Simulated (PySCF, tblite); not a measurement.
# C₇H₁₅NO: Lewis adducts, part 2 of 2

tblite 0.8.0 and PySCF 2.14.0. Atoms count from 0.

### 7 Harmonic vibrations with GFN2-xTB

What the job is given:

```
{"job": {"kind": "ir", "xc": "GFN2-xTB", "basis": "xTB"}, "charge": -1, "multiplicity": 1}
C      1.943704     0.802595     0.540594
C      0.925479    -0.345091     0.366444
C      1.694397    -1.654946     0.117542
N     -0.069020    -0.168441    -0.657159
C      0.342272     0.448926    -1.991892
O     -0.586366     0.426960    -2.873325
C     -1.386495     0.257880    -0.276502
C     -1.462097     1.549961     0.560128
C     -2.165764    -0.862753     0.423194
H      2.567545     0.886078    -0.344776
H      1.430770     1.748835     0.690598
H      2.581075     0.606871     1.404904
H      0.400535    -0.457060     1.328666
H      0.994156    -2.485244     0.078882
H      2.426169    -1.836069     0.906324
H      2.206456    -1.599109    -0.838756
H      1.287241    -0.133406    -2.255748
H     -1.846285     0.446622    -1.261561
H     -0.926709     2.344013     0.045632
H     -1.023536     1.409499     1.549714
H     -2.500620     1.857417     0.684829
H     -3.213694    -0.583894     0.533664
H     -2.101462    -1.769110    -0.172006
H     -1.759817    -1.068742     1.414995
H      0.727703     1.514947    -1.736543
```

The log of the run:

```text
mode    cm-1     km/mol
  1      77.6      0.63
  2      93.9      3.98
  3     115.3      9.22
  4     163.4      2.79
  5     180.3      3.54
  6     199.2      5.86
  7     203.2      0.26
  8     226.3      2.20
  9     235.3      6.00
 10     248.7      1.22
 11     307.4      2.21
 12     324.0      0.87
 13     368.8      2.30
 14     440.1      0.62
 15     465.0      8.69
 16     521.7     19.69
 17     585.0      3.59
 18     718.4     83.13
 19     869.3     82.01
 20     882.9     13.00
 21     916.8      1.37
 22     923.8      7.76
 23     933.2     47.52
 24     949.0      1.99
 25     954.0      1.38
 26    1024.7     33.73
 27    1066.3     17.93
 28    1097.9      0.96
 29    1114.3     98.45
 30    1127.2     64.03
 31    1156.3     34.55
 32    1173.9     46.44
 33    1226.0    124.61
 34    1267.9    239.81
 35    1299.1     58.34
 36    1305.4     17.20
 37    1311.7     24.35
 38    1338.9     69.93
 39    1348.4     61.93
 40    1370.9      1.53
 41    1374.2      3.11
 42    1386.8     21.68
 43    1388.3      8.53
 44    1396.7    155.38
 45    1485.0      3.71
 46    1496.9      3.17
 47    1500.2      8.99
 48    1503.0      0.55
 49    1507.9      4.15
 50    1509.5      0.40
 51    1515.8      2.72
 52    1518.2      6.40
 53    1528.3    126.78
 54    2041.3    593.95
 55    2364.7    428.37
 56    2828.3     15.30
 57    2831.7    107.61
 58    2965.3     18.10
 59    2968.4      1.04
 60    2975.1      1.51
 61    2975.8    378.26
 62    2984.4      9.16
 63    2993.3    151.84
 64    3033.8      2.56
 65    3035.0     67.03
 66    3039.7     24.82
 67    3043.8     27.56
 68    3045.7     52.54
 69    3047.8     48.88
ZPE 570.716  H(298)-E 604.039  G(298)-E 476.329 kJ/mol  S 428.34 J/(mol K)
```

Hardware: 1 thread of Intel Xeon Platinum 8375C at 2.90GHz, shared host.

Which atoms move in the most intense modes:

```tsv
cm⁻¹	km/mol	atoms
1226	124.6	C6 31 %, N3 28 %
1268	239.8	C4 26 %, H17 25 %, O5 18 %, H16 10 %
1397	155.4	H24 28 %, H16 26 %
1528	126.8	H24 45 %, H16 36 %
2041	594.0	H24 77 %, H16 17 %
2365	428.4	H16 80 %, H24 17 %
2976	378.3	H14 34 %, H23 22 %, H19 18 %, H11 11 %
2993	151.8	H21 57 %, H20 25 %
```

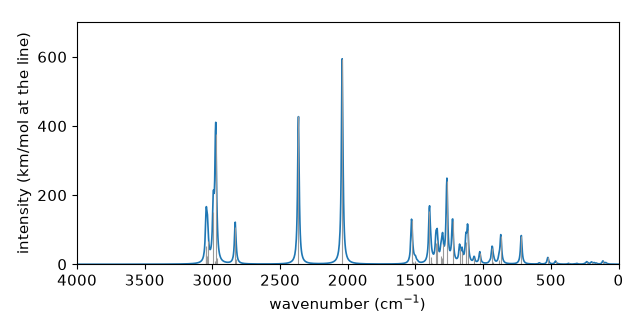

The infrared spectrum from these modes, unscaled. Lines are broadened to a width of 14 cm⁻¹ (Lorentzian).

### 8 Optimising the geometry at PBE0-D3(BJ)/ma-def2-SVP

This step treats C₇H₁₆NO−, `CC(C)N(C[O-])C(C)C`.

Settings changed since step 7:

```diff
@@ -1,2 +1,2 @@
-{"job": {"kind": "ir", "xc": "GFN2-xTB", "basis": "xTB"}, "charge": -1, "multiplicity": 1}
+{"job": {"xc": "PBE0", "basis": "ma-def2-SVP", "d3": "d3bj", "grid": 1, "kind": "geom"}, "charge": -1, "multiplicity": 1}
 C      1.943704     0.802595     0.540594
```

The log of the run:

```text
step   0  E = -405.59557318  max force = 0.019012
step   1  E = -405.59857682  max force = 0.005498
step   2  E = -405.59869589  max force = 0.001908
step   3  E = -405.59871759  max force = 0.000395
step   4  E = -405.59872015  max force = 0.000150
optimisation converged
```

Wall time 2.3 min (1 thread of Intel Xeon Platinum 8375C at 2.90GHz, shared host); peak memory 1.6 GiB.

Along the way:

```tsv
step	energy from step 0 (eV)	largest force component (eV/Å)
0	0.0000	0.9776
1	-0.0817	0.2827
2	-0.0850	0.0981
3	-0.0856	0.0203
4	-0.0856	0.0077
```

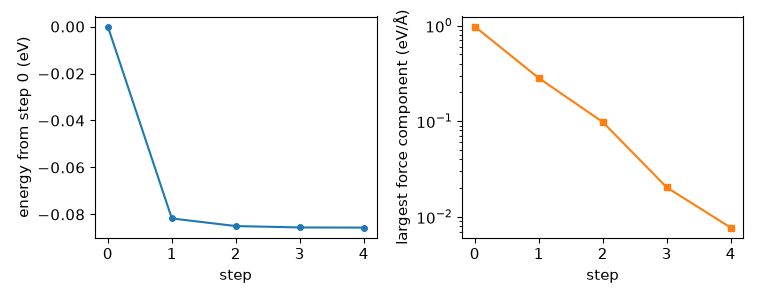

Energy and force, step by step.

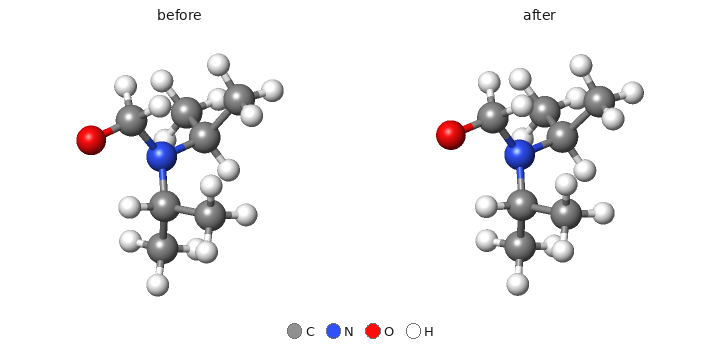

Before and after, at one scale.

Close pairs (by a distance rule), those that changed most:

```tsv
bond	before (Å)	after (Å)	change (Å)
C4–O5	1.281	1.306	+0.025
C2–H15	1.086	1.101	+0.015
C0–H9	1.086	1.101	+0.015
C8–H23	1.091	1.106	+0.014
C8–H22	1.086	1.101	+0.014
C8–H21	1.090	1.104	+0.014
C7–H18	1.087	1.101	+0.014
C4–H24	1.162	1.148	-0.014
```

The next job starts from the end point, and lists it.

```tsv
at the end point	value
point group (found at 0.08 Å tolerance)	C1
rotational constants (GHz, main isotopes)	1.647, 1.327, 1.082
```

### 9 Single point (C7H16NO−): wB97X-D3(BJ)/ma-def2-SVP

Geometry: PBE0-D3(BJ)/ma-def2-SVP.

What the job is given:

```
{"job": {"kind": "sp", "xc": "wB97X", "basis": "ma-def2-SVP", "d3": "d3bj", "grid": 2}, "charge": -1, "multiplicity": 1}
C      1.893522     0.785440     0.618106
C      0.914319    -0.374431     0.358912
C      1.693955    -1.671948     0.112432
N     -0.058316    -0.159293    -0.685907
C      0.402438     0.525009    -1.962161
O     -0.492123     0.520517    -2.913226
C     -1.392580     0.235894    -0.307430
C     -1.482750     1.549074     0.484533
C     -2.147453    -0.885753     0.400291
H      2.551680     0.949063    -0.249052
H      1.359696     1.727153     0.810757
H      2.532246     0.563896     1.491320
H      0.355978    -0.521241     1.303779
H      0.996704    -2.521198     0.056853
H      2.434771    -1.866997     0.908708
H      2.226036    -1.616501    -0.850194
H      1.379734    -0.009119    -2.192192
H     -1.864269     0.404720    -1.295075
H     -0.955557     2.350894    -0.055865
H     -1.033792     1.455741     1.490389
H     -2.532080     1.865084     0.620079
H     -3.200040    -0.606226     0.582831
H     -2.126840    -1.795102    -0.219234
H     -1.702853    -1.133261     1.381991
H      0.738662     1.578223    -1.653520
```

The log of the run:

```text
coarse grid: 19672 points
cycle   1  E = -406.0043523918  dE =  1.138e+00  |g| = 9.316e-01  |ddm| = 6.239e+00
cycle   2  E = -404.5438176921  dE =  1.461e+00  |g| = 2.226e+00  |ddm| = 1.657e+03
cycle   3  E = -406.1724880092  dE = -1.629e+00  |g| = 3.499e-01  |ddm| = 1.654e+03
cycle   4  E = -406.2024829733  dE = -2.999e-02  |g| = 1.365e-01  |ddm| = 1.391e+00
cycle   5  E = -406.2072524845  dE = -4.770e-03  |g| = 2.477e-02  |ddm| = 1.214e+00
cycle   6  E = -406.2074230495  dE = -1.706e-04  |g| = 1.545e-02  |ddm| = 6.676e-01
cycle   7  E = -406.2074798748  dE = -5.683e-05  |g| = 3.811e-03  |ddm| = 2.757e-01
cycle   8  E = -406.2074851260  dE = -5.251e-06  |g| = 1.541e-03  |ddm| = 1.545e-01
final grid: 186608 points
cycle   9  E = -406.2621579622  dE = -4.519e-05  |g| = 6.830e-03  |ddm| = 1.402e-01
cycle  10  E = -406.2621553788  dE =  2.583e-06  |g| = 8.213e-03  |ddm| = 6.430e-02
cycle  11  E = -406.2621676991  dE = -1.232e-05  |g| = 5.463e-04  |ddm| = 4.593e-02
cycle  12  E = -406.2621677849  dE = -8.587e-08  |g| = 2.793e-04  |ddm| = 5.647e-03
cycle  13  E = -406.2621678097  dE = -2.478e-08  |g| = 6.336e-05  |ddm| = 3.848e-03
cycle  14  E = -406.2621678116  dE = -1.896e-09  |g| = 2.727e-05  |ddm| = 1.535e-03
converged SCF energy = -406.2621678116
```

It took 40 s on 1 thread of Intel Xeon Platinum 8375C at 2.90GHz, shared host; peak memory 1.3 GiB.

### 10 Single point (C₇H₁₆NO−): wB97X-D3(BJ)/ma-def2-SVP in dichloromethane

Geometry: PBE0-D3(BJ)/ma-def2-SVP.

Settings changed since step 9:

```diff
@@ -1,2 +1,2 @@
-{"job": {"kind": "sp", "xc": "wB97X", "basis": "ma-def2-SVP", "d3": "d3bj", "grid": 2}, "charge": -1, "multiplicity": 1}
+{"job": {"kind": "sp", "xc": "wB97X", "basis": "ma-def2-SVP", "d3": "d3bj", "grid": 2, "solvent": "dichloromethane"}, "charge": -1, "multiplicity": 1}
 C      1.893522     0.785440     0.618106
```

The log of the run:

```text
final grid: 186608 points
cycle   1  E = -406.3524347328  dE = -5.339e-03  |g| = 4.758e-02  |ddm| = 2.778e+00
cycle   2  E = -406.3528593546  dE = -4.246e-04  |g| = 4.656e-02  |ddm| = 3.665e-01
cycle   3  E = -406.3532841501  dE = -4.248e-04  |g| = 7.763e-03  |ddm| = 1.690e-01
cycle   4  E = -406.3533223850  dE = -3.823e-05  |g| = 4.131e-03  |ddm| = 8.923e-02
cycle   5  E = -406.3533289875  dE = -6.603e-06  |g| = 1.117e-03  |ddm| = 2.783e-02
cycle   6  E = -406.3533295343  dE = -5.468e-07  |g| = 3.928e-04  |ddm| = 8.469e-03
cycle   7  E = -406.3533296200  dE = -8.562e-08  |g| = 1.420e-04  |ddm| = 5.530e-03
cycle   8  E = -406.3533296361  dE = -1.614e-08  |g| = 2.862e-05  |ddm| = 2.967e-03
cycle   9  E = -406.3533296372  dE = -1.133e-09  |g| = 1.079e-05  |ddm| = 6.296e-04
converged SCF energy = -406.3533296372
```

It took 31 s on 1 thread of Intel Xeon Platinum 8375C at 2.90GHz, shared host; peak memory 1.6 GiB.

### 11 Single point (C7H15NO): wB97X-D3(BJ)/ma-def2-SVP in dichloromethane

Geometry: PBE0-D3(BJ)/ma-def2-SVP.

What the job is given:

```
{"job": {"kind": "sp", "xc": "wB97X", "basis": "ma-def2-SVP", "d3": "d3bj", "grid": 2, "solvent": "dichloromethane"}, "charge": 0, "multiplicity": 1}
C      2.054530     0.817029     0.474459
C      0.969099    -0.249318     0.356937
C      1.545189    -1.649134     0.162610
N     -0.028046     0.085786    -0.662313
C      0.319439     0.183612    -1.968242
O     -0.426692     0.461461    -2.888250
C     -1.416232     0.328511    -0.274784
C     -1.542087     1.551968     0.625709
C     -2.056593    -0.913534     0.334103
H      2.671879     0.869341    -0.435510
H      1.611359     1.809539     0.640765
H      2.725536     0.591999     1.317248
H      0.416233    -0.255406     1.308228
H      0.742113    -2.398371     0.109272
H      2.208708    -1.912430     1.000226
H      2.136718    -1.719351    -0.763181
H      1.399253    -0.021199    -2.142222
H     -1.923467     0.546836    -1.225950
H     -1.110567     2.440039     0.141064
H     -1.037086     1.406067     1.594463
H     -2.601303     1.760645     0.837933
H     -3.122061    -0.729639     0.537722
H     -1.984093    -1.768387    -0.354189
H     -1.585967    -1.197272     1.289451
```

The log of the run:

```text
final grid: 181240 points
cycle   1  E = -405.6974791691  dE = -1.342e-03  |g| = 4.010e-02  |ddm| = 4.522e-01
cycle   2  E = -405.6974531618  dE =  2.601e-05  |g| = 4.703e-02  |ddm| = 1.131e-01
cycle   3  E = -405.6978758994  dE = -4.227e-04  |g| = 5.514e-03  |ddm| = 6.065e-02
cycle   4  E = -405.6978931232  dE = -1.722e-05  |g| = 2.047e-03  |ddm| = 2.517e-02
cycle   5  E = -405.6978951540  dE = -2.031e-06  |g| = 7.120e-04  |ddm| = 7.188e-03
cycle   6  E = -405.6978953897  dE = -2.356e-07  |g| = 2.070e-04  |ddm| = 3.327e-03
cycle   7  E = -405.6978954174  dE = -2.769e-08  |g| = 1.042e-04  |ddm| = 1.697e-03
cycle   8  E = -405.6978954213  dE = -3.920e-09  |g| = 1.853e-05  |ddm| = 5.039e-04
converged SCF energy = -405.6978954213
```

Run time: 25 s. Hardware: 1 thread of Intel Xeon Platinum 8375C at 2.90GHz, shared host; peak memory 1.5 GiB.

### 12 Lewis adducts: wB97X-D3(BJ)/ma-def2-SVP

This step combines the energies above: geometries from PBE0-D3(BJ)/ma-def2-SVP, zero-point and thermal terms from GFN2-xTB.

Settings changed since step 11:

```diff
@@ -1,2 +1,2 @@
-{"job": {"kind": "sp", "xc": "wB97X", "basis": "ma-def2-SVP", "d3": "d3bj", "grid": 2, "solvent": "dichloromethane"}, "charge": 0, "multiplicity": 1}
+{"job": {"kind": "la", "atoms": [4], "partners": ["H-", "OH-"], "geom": {"xc": "PBE0", "basis": "ma-def2-SVP", "d3": "d3bj", "grid": 1}, "level": {"xc": "wB97X", "basis": "ma-def2-SVP", "d3": "d3bj", "solvents": ["dichloromethane"]}}, "charge": 0, "multiplicity": 1}
 C      2.054530     0.817029     0.474459
```

Output (the driver's rows laid out field by field):

```text
Lewis adducts, wB97X-D3(BJ)/ma-def2-SVP // PBE0-D3(BJ)/ma-def2-SVP

row 1
  formula                 C7H16NO
  charge                  -1
  multiplicity            1
  smiles                  CC(C)N(C[O-])C(C)C
  kept                    yes
  pieces                  1
  point_group             C1
  partner                 H-
  start_atom              4
  bound_to                4 C 1.148
  nearest                 4 C 1.148
  parent_bonds_kept       yes
  electronic              93.02
  enthalpy                83.72
  free_energy             52.43
  solution                dichloromethane 1.66
  partner_charge          -0.028
```

It took 6.3 min on 1 thread of Intel Xeon Platinum 8375C at 2.90GHz, shared host; peak memory 0.79 GiB.

Some single points behind these values are not shown above.

Energy given off on binding (kJ/mol, gas phase, 298 K for the thermal columns):

```tsv
partner	nearest atom	electronic	enthalpy	free energy
H-	C4, 1.15 Å	93.0	83.7	52.4
```

Enthalpies in a continuum (kJ/mol, same sign): dichloromethane: H- 1.7.

### 13 Outcome

What follows sums up all 2 parts.

| quantity | value |
| --- | --- |
| strongest single infrared mode (GFN2-xTB) | 1751 cm⁻¹, 654 km/mol |
| zero-point energy (GFN2-xTB) | 132.8 kcal/mol |
| point group | Cs |
| rotational constants (main isotopes) | 1.68, 1.35, 1.11 GHz |
| surface potential, least and greatest | -2.18 V and 1.03 V |
| binding enthalpy (−ΔH), H- (wB97X-D3(BJ)/ma-def2-SVP) | 83.7 kJ/mol |

What this shows: No mode is imaginary among the 66: a minimum at this level. The strongest single mode, at 1751 cm⁻¹, moves mainly C4 and O5. GFN2-xTB is a fitted tight-binding method: band positions and strengths are rough. Its intensities can rank the bands wrongly. Relaxing lowered the energy by 0.060 eV in 3 steps; the close pair that moved most is C2–H15, from 1.087 to 1.101 Å (PBE0/ma-def2-SVP). No frequency check was run at this level, so the end point may be a saddle. The binding enthalpy (−ΔH) at H- is 83.7 kJ/mol at wB97X-D3(BJ)/ma-def2-SVP; zero-point and thermal terms move it by -9.3 kJ/mol from the electronic value.
